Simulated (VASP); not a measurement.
# Interstitial N in Co, part 4 of 4

How easily does interstitial N form in Co? The host is relaxed first, then a supercell is run with and without the defect.

VASP 6.6.1, plane waves and PAW; the level of theory is named at each step.

Still holding for the runs below: The magnetic state follows from one typed start and may not be the lowest.

So far. Step 4 (Relaxing the atoms): The run ended after 4 ionic steps, 0.020 eV below its first step, once the forces on the free atoms met EDIFFG = -0.03. Step 4 (Relaxing the atoms): Energy at zero smearing: -17.03300 eV.

## Step 5: The defect cell (continued)

Level of this step: PBEsol, spin-polarised from a ferromagnetic start; plane waves and PAW (Co, N) (VASP).

From OUTCAR (step 5):

```text
   k-points           NKPTS =     17   k-points in BZ     NKDIM =     17   number of bands    NBANDS=    234

   NELECT =     329.0000    total number of electrons

 E-fermi :  11.0510

 spin component 1
 k-point     1 :       0.0000    0.0000    0.0000
  band No.  band energies     occupation
    ...
    189      10.5415      1.00094
    190      10.5426      1.00096
    191      10.6753      1.01161
    192      10.8166      1.03500
    193      10.8166      1.03500
    194      11.0709      0.41613
    195      11.1742      0.07282
    196      11.1742      0.07282
    197      11.1948      0.03363
    198      11.1948      0.03363
    ...

 k-point     2 :       0.2000   -0.0000    0.0000
  band No.  band energies     occupation
    ...
    190      10.7240      1.02146
    191      10.8642      1.01679
    192      10.8794      1.00336
    193      10.9175      0.94786
    194      11.0033      0.69548
    195      11.0665      0.43426
    196      11.2026      0.02146
    197      11.4168     -0.01334
    198      11.4687     -0.00594
    199      11.6648     -0.00006
    ...

  Total        9.0045869      9.0045869      8.4661687     -0.0000000      0.0000000      0.0000000
  in kB       38.8401775     38.8401775     36.5177769     -0.0000000      0.0000000      0.0000000
  external PRESSURE =      38.0660440 kB  Pullay stress =       0.0000000 kB

 POSITION                                       TOTAL-FORCE (eV/Angst)
 -----------------------------------------------------------------------------------
      3.61856      6.33826      7.86733         0.009657      0.005575     -0.017741
      3.66838      6.36702      3.97445        -0.009722     -0.005613      0.001764
      6.10567      2.14033      7.90708         0.018586     -0.010731     -0.004567
      6.12087      2.13156      3.97297        -0.005492      0.003171      0.000976
      4.90642      4.21750      7.90708        -0.000000      0.021461     -0.004567
      4.90642      4.23505      3.97297         0.000000     -0.006342      0.000976
     -1.16536      6.33826      7.86733        -0.009657      0.005575     -0.017741
     -1.21517      6.36702      3.97445         0.009722     -0.005613      0.001764
      1.22660      2.19526      7.86733         0.000000     -0.011151     -0.017741
      1.22660      2.13774      3.97445        -0.000000      0.011226      0.001764
      0.00522      4.25209      7.91760         0.009759      0.005634      0.005325
     -0.00057      4.24875      3.96110        -0.018649     -0.010767     -0.005099
      1.22660      6.36760      7.91760         0.000000     -0.011268      0.005325
      4.90642      0.00066      3.96110        -0.000000      0.021535     -0.005099
      3.70716      2.14033      7.90708        -0.018586     -0.010731     -0.004567
      3.69196      2.13156      3.97297         0.005492      0.003171      0.000976
      2.44799      4.25209      7.91760        -0.009759      0.005634      0.005325
      2.45378      4.24875      3.96110         0.018649     -0.010767     -0.005099
     -0.06125      1.45172      2.03098         0.009657     -0.005575      0.017741
     -0.01143      1.42296      5.92387        -0.009722      0.005613     -0.001764
     -1.23182      3.53789      1.98071        -0.009759     -0.005634     -0.005325
     -1.22603      3.54123      5.93721         0.018649      0.010767      0.005099
     -2.45321      5.59472      2.03098        -0.000000      0.011151      0.017741
     -2.45321      5.65224      5.92387         0.000000     -0.011226     -0.001764
[...]
-----------------------------------------------------------------------------------
    total drift:                                0.000009      0.000016      0.000000

  FREE ENERGIE OF THE ION-ELECTRON SYSTEM (eV)
  ---------------------------------------------------
  free  energy   TOTEN  =      -287.0158925161 eV

  energy  without entropy=     -287.0315382868  energy(sigma->0) =     -287.02110777

 magnetization (x)
# of ion       s       p       d       tot
------------------------------------------
    1       -0.014  -0.038   1.232   1.180
    2       -0.014  -0.049   1.652   1.589
    3       -0.014  -0.047   1.676   1.615
    4       -0.013  -0.051   1.616   1.552
    5       -0.014  -0.047   1.676   1.615
    6       -0.013  -0.051   1.616   1.552
    7       -0.014  -0.038   1.232   1.180
    8       -0.014  -0.049   1.652   1.589
    9       -0.014  -0.038   1.232   1.180
   10       -0.014  -0.049   1.652   1.589
   11       -0.013  -0.051   1.606   1.542
   12       -0.014  -0.052   1.635   1.570
   13       -0.013  -0.051   1.606   1.542
   14       -0.014  -0.052   1.635   1.570
   15       -0.014  -0.047   1.676   1.615
   16       -0.013  -0.051   1.616   1.552
   17       -0.013  -0.051   1.606   1.542
   18       -0.014  -0.052   1.635   1.570
   19       -0.014  -0.038   1.232   1.180
   20       -0.014  -0.049   1.652   1.589
   21       -0.013  -0.051   1.606   1.542
   22       -0.014  -0.052   1.635   1.570
   23       -0.014  -0.038   1.232   1.180
[...]
--------------------------------------------------
tot         -0.488  -1.762  56.504  54.255

[... 5 parts as in an earlier step ...]

[... 17 further parts left out ...]
```

The run keeps the 12 symmetry operations of its start, so it cannot find a distortion of lower symmetry.

Step by step:

| step | energy less that of the first step (eV) | largest force (eV/Å) |
| --- | --- | --- |
| 1 | 0.0000 | 2.9842 |
| 2 | -0.6880 | 0.8600 |
| 3 | -0.7556 | 0.3081 |
| 4 | -0.7558 | 0.3029 |
| 5 | -0.7884 | 0.1209 |
| 6 | -0.7940 | 0.0470 |
| 7 | -0.7940 | 0.0477 |
| 8 | -0.7954 | 0.0221 |

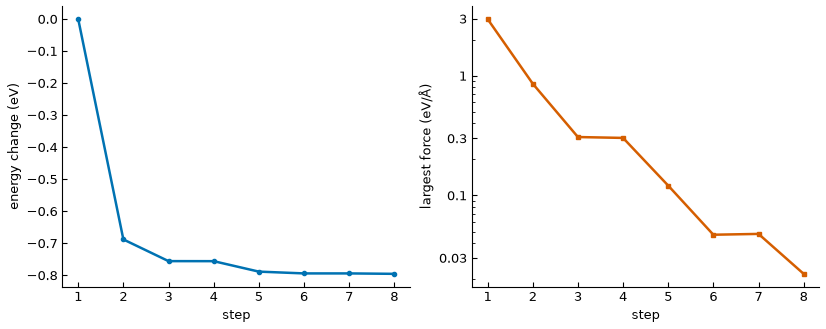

Energy and largest force along the relaxation.

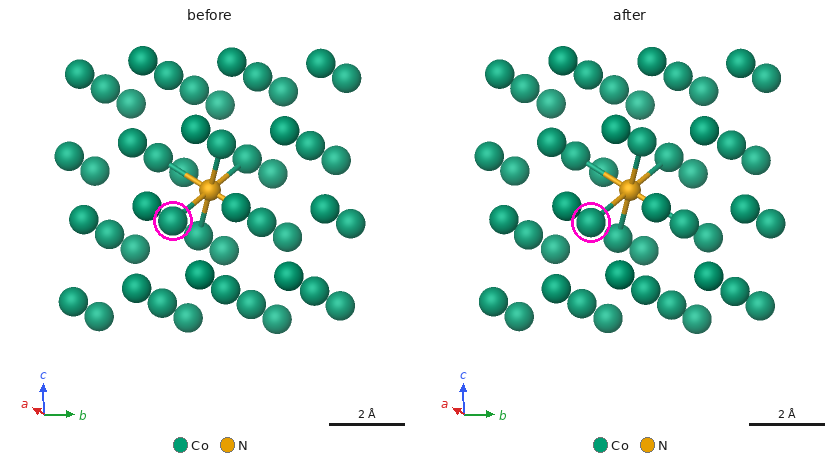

Before and after: the atoms that start within 5 Å of the centre. Co7, which moves most, is ringed if it is among them.

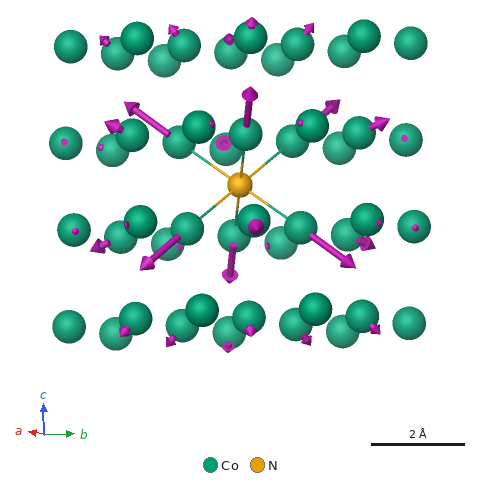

Displacements in the relaxation near the centre, exaggerated; the longest in the cell stands for 0.09 Å.

The atoms that moved most (Å):

| atom | dx | dy | dz | length |
| --- | --- | --- | --- | --- |
| Co7 | 0.061 | -0.035 | -0.051 | 0.087 |
| Co19 | -0.061 | 0.035 | 0.051 | 0.087 |
| Co1 | -0.061 | -0.035 | -0.051 | 0.087 |
| Co25 | 0.061 | 0.035 | 0.051 | 0.087 |
| Co23 | 0.000 | -0.071 | 0.051 | 0.087 |
| Co9 | 0.000 | 0.071 | -0.051 | 0.087 |
| Co3 | -0.027 | 0.016 | -0.012 | 0.034 |
| Co29 | 0.027 | -0.016 | 0.012 | 0.034 |

Final coordinates:

```cif
data_structure
_symmetry_space_group_name_H-M 'P 1'
_symmetry_Int_Tables_number 1
_cell_length_a 7.3596
_cell_length_b 7.3596
_cell_length_c 7.9187
_cell_angle_alpha 90.000
_cell_angle_beta 90.000
_cell_angle_gamma 120.000
_cell_volume 371.44
loop_
_atom_site_label
_atom_site_type_symbol
_atom_site_fract_x
_atom_site_fract_y
_atom_site_fract_z
_atom_site_occupancy
Co1 Co 0.98890 0.99445 0.99352 1
Co2 Co 0.99793 0.99896 0.50191 1
Co3 Co 0.99752 0.33581 0.99854 1
Co4 Co 0.99890 0.33443 0.50172 1
Co5 Co 0.99752 0.66171 0.99854 1
Co6 Co 0.99890 0.66447 0.50172 1
Co7 Co 0.33888 0.99445 0.99352 1
Co8 Co 0.33437 0.99896 0.50191 1
Co9 Co 0.33888 0.34443 0.99352 1
Co10 Co 0.33437 0.33540 0.50191 1
Co11 Co 0.33428 0.66714 0.99987 1
Co12 Co 0.33323 0.66661 0.50022 1
Co13 Co 0.66619 0.99906 0.99987 1
Co14 Co 0.66672 0.00010 0.50022 1
Co15 Co 0.67162 0.33581 0.99854 1
Co16 Co 0.66887 0.33443 0.50172 1
Co17 Co 0.66619 0.66714 0.99987 1
Co18 Co 0.66672 0.66661 0.50022 1
Co19 Co 0.10556 0.22777 0.25648 1
Co20 Co 0.11008 0.22326 0.74809 1
Co21 Co 0.11017 0.55508 0.25013 1
Co22 Co 0.11121 0.55561 0.74978 1
Co23 Co 0.10556 0.87779 0.25648 1
Co24 Co 0.11008 0.88682 0.74809 1
Co25 Co 0.45554 0.22777 0.25648 1
Co26 Co 0.44652 0.22326 0.74809 1
Co27 Co 0.44692 0.56051 0.25146 1
Co28 Co 0.44555 0.55776 0.74828 1
Co29 Co 0.44692 0.88641 0.25146 1
Co30 Co 0.44555 0.88779 0.74828 1
Co31 Co 0.77825 0.22317 0.25013 1
Co32 Co 0.77773 0.22212 0.74978 1
Co33 Co 0.77825 0.55508 0.25013 1
Co34 Co 0.77773 0.55561 0.74978 1
Co35 Co 0.77282 0.88641 0.25146 1
Co36 Co 0.77558 0.88779 0.74828 1
N37 N 0.22222 0.11111 0.12500 1
```

Numbers from this step:

```
electronic steps                                  : 66
electrons                                         : 329
free energy (TOTEN)                               : -287.0159 eV
energy at zero smearing                           : -287.0211 eV
Fermi energy                                      : 11.05 eV
moment of the cell, from the last line of the log : 54.11 μB
```

Spin moment in the PAW sphere by element, in μB:

| element | atoms | mean | spread (r.m.s.) | least | largest |
| --- | --- | --- | --- | --- | --- |
| Co | 36 | 1.51 | 0.15 | 1.18 | 1.61 |
| N | 1 | -0.04 | 0.00 | -0.04 | -0.04 |

The atoms nearest the centre:

| atom | distance (Å) | spin moment in the PAW sphere (μB) |
| --- | --- | --- |
| N37 | 0.00 | -0.04 |
| Co1 | 1.82 | 1.18 |
| Co23 | 1.82 | 1.18 |
| Co19 | 1.82 | 1.18 |
| Co9 | 1.82 | 1.18 |
| Co7 | 1.82 | 1.18 |
| Co25 | 1.82 | 1.18 |
| Co35 | 3.03 | 1.61 |
| Co5 | 3.03 | 1.61 |
| Co3 | 3.03 | 1.61 |
| Co29 | 3.03 | 1.61 |
| Co27 | 3.03 | 1.61 |
| Co15 | 3.03 | 1.61 |
| Co2 | 3.31 | 1.59 |

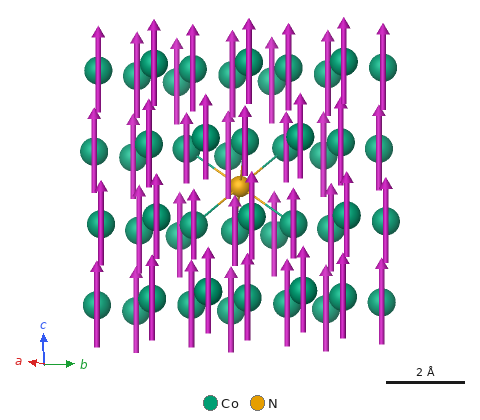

Spin moment in the PAW sphere as arrows, the longest 1.61 μB. Up and down stand for the sign. Atoms within 5 Å of the centre. Arrows give size and sign along the axis of quantisation, drawn up and down the page.

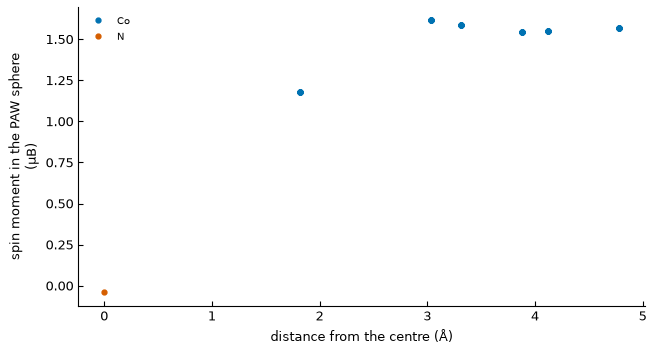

Spin moment in the PAW sphere against distance from the centre.

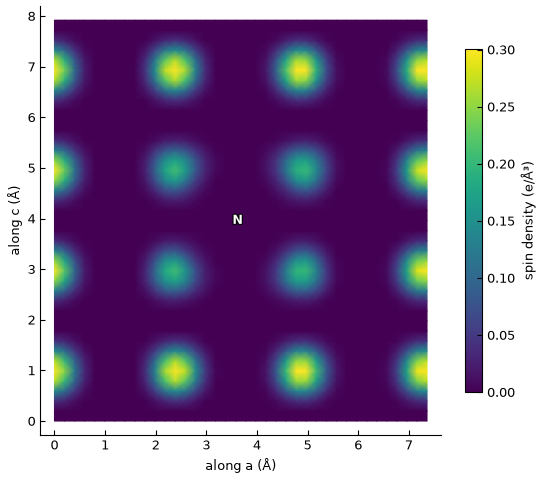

Spin density in the ac plane at fractional y = 0.111, through the centre, with atoms of N within 0.45 Å of it.

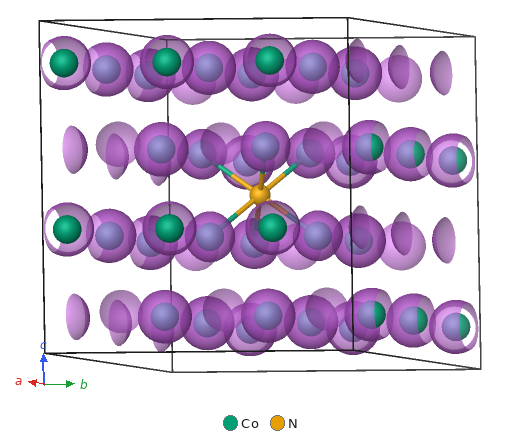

Surface of spin density = 0.49 e/Å³, which holds about 70 % of the integral of its size.

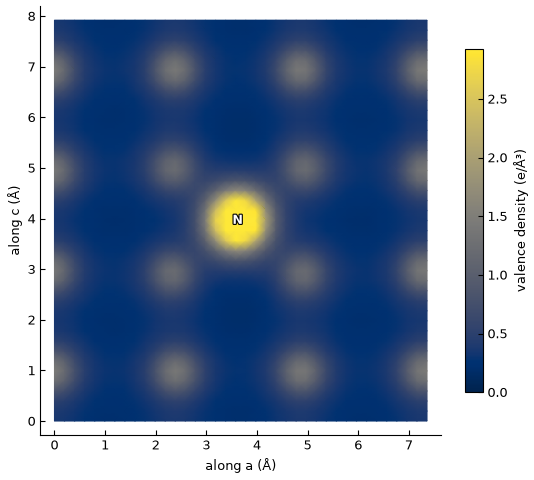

Valence density in the ac plane at fractional y = 0.111, through the centre, with atoms of N within 0.45 Å of it. It is the smooth field of the valence electrons, not physical close to the nuclei.

The run ended after 8 ionic steps, 0.795 eV below its first step, once the forces on the free atoms met EDIFFG = -0.03.

N is held at its start by the symmetry kept, and its nearest atoms are 6 Co at 1.82 Å.

## Step 6: Formation energies

This step: point defect, PBEsol; plane waves and PAW (VASP 6.6.1).

Derived from the runs above.

This step gave:

```yaml
formation_energy_of_the_neutral_defect: 0.07977 eV
```

Formation energy:

| formation energy (eV) | largest move (Å) |
| --- | --- |
| 0.07977 | 0.08738 |

E_f is E(defect cell) less E(perfect cell), corrected for the atoms exchanged with their references.

References, in eV an atom: N -8.517 (N2 molecule) and Co -7.738 (the host). They were run at the supercell's cutoff and functional, without U, and count both elements from their own phases.

## Step 7: Summary of results

* formation energy at charge 0: 0.080 eV

In words: Interstitial N costs 0.08 eV at the one site run, which need not be the lowest, with every exchanged atom at the energy of its element. N is held at its start by the symmetry kept, and its nearest atoms are 6 Co at 1.82 Å. With metallic smearing the value can move by tenths of an eV with the k mesh. The supercell of 36 atoms is small, so interactions between images remain.

Wall times in the study that this comes from, which may hold more runs than are used here (VASP, cutoff 400 eV), all on 8 MPI ranks of Intel Xeon Platinum 8488C (Sapphire Rapids), shared host:

| run | level | formula | atoms | k-mesh | wall time |
| --- | --- | --- | --- | --- | --- |
| cell relaxation | PBEsol, spin-polarised | Co | 2 | 15×15×8 | 14 s |
| SCF | PBEsol, spin-polarised | Co | 36 | 5×5×4 | 6.3 min |
| relaxation of atoms | PBEsol | N | 2 | 1×1×1 | 14 s |
| relaxation of atoms | PBEsol, spin-polarised | Co36N | 37 | 5×5×4 | 30 min |

[Lines on the potential files, build, host, timing and source positions are cut from VASP's logs without a mark.]

[Logs are printed without paths, hosts, clocks, repeated set-up lines and the standing remarks that a program may print on its own settings, such as how far it seeks lower states.]

[Hosts, paths, dates, database ids (printed as entryN), source tags and the programs' standing remarks are cut or masked in the printed files.]

[Runs that stopped without an error message from VASP are left out.]

[In band tables of VASP the shares of atoms and orbitals are scaled to a sum of 1 inside the atoms' spheres.]
